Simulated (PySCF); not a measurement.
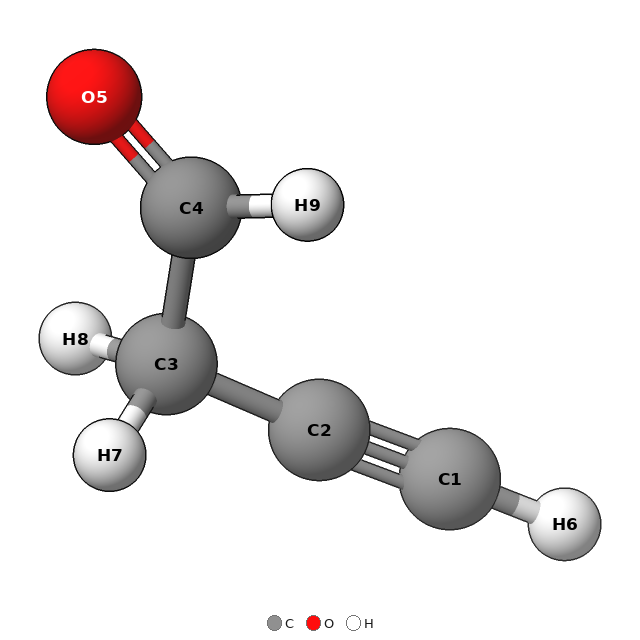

Numbered structure. Computed geometry: PBE0-D3(BJ)/def2-SVP optimisation. No frequency run is at hand to confirm it as a minimum.

Give the bond lengths.

```csv
bond,length (Å),order
C1–C2,1.211,triple
C1–H6,1.074,single
C2–C3,1.453,single
C3–C4,1.521,single
C3–H7,1.107,single
C3–H8,1.101,single
C4–O5,1.197,double
C4–H9,1.120,single
```

Timing: the PBE0-D3(BJ)/def2-SVP geometry optimisation behind this (9 atoms in its input) took 7.9 s (wall time) on one thread (processor not recorded).
